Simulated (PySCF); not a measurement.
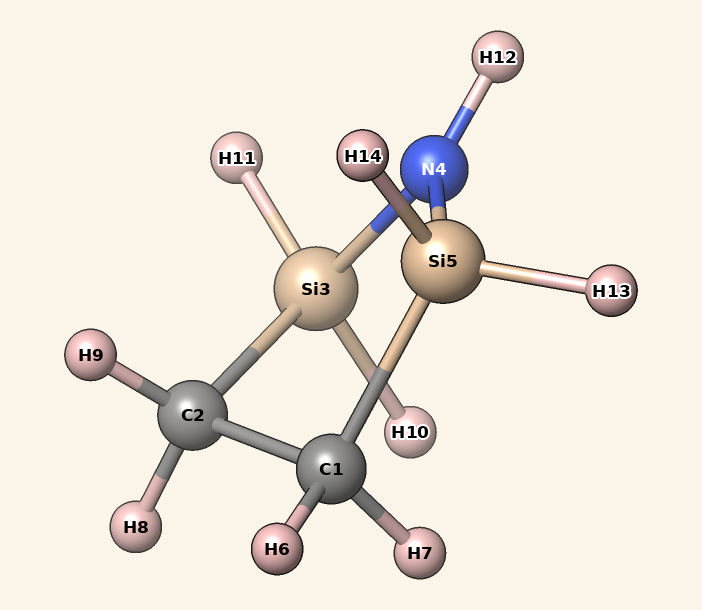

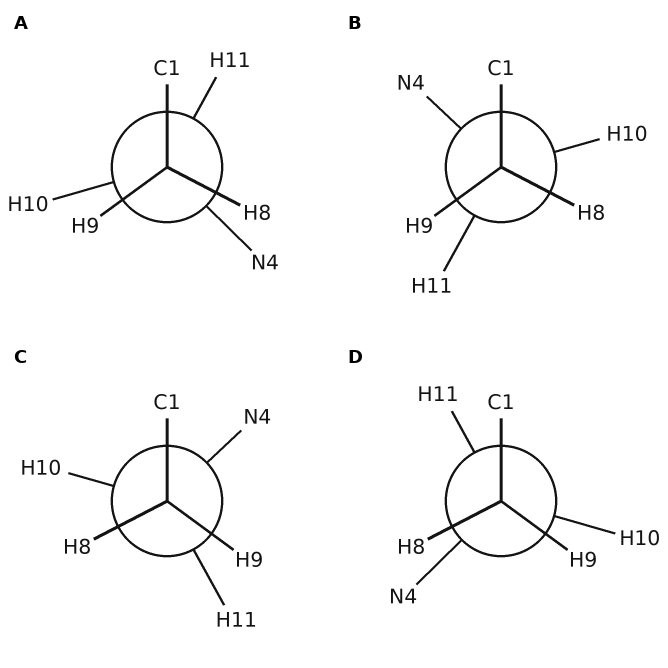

Depth is shown by fading: the farther an atom, the more it takes the colour of the background. Bonds that would overlap in a projection are set slightly apart. Geometry: a distorted geometry made from a computed GFN2-xTB structure, not a minimum.

Q: Which Newman projection shows the view along C2–Si3, with C2 in front?

A: B. The torsion angle C1–C2–Si3–N4 is −46°, synclinal (gauche).

Time and hardware: the PBE0/pcSseg-1 NMR shielding run behind this (14 atoms in its input) took 17 s of wall time on one thread (processor not recorded).
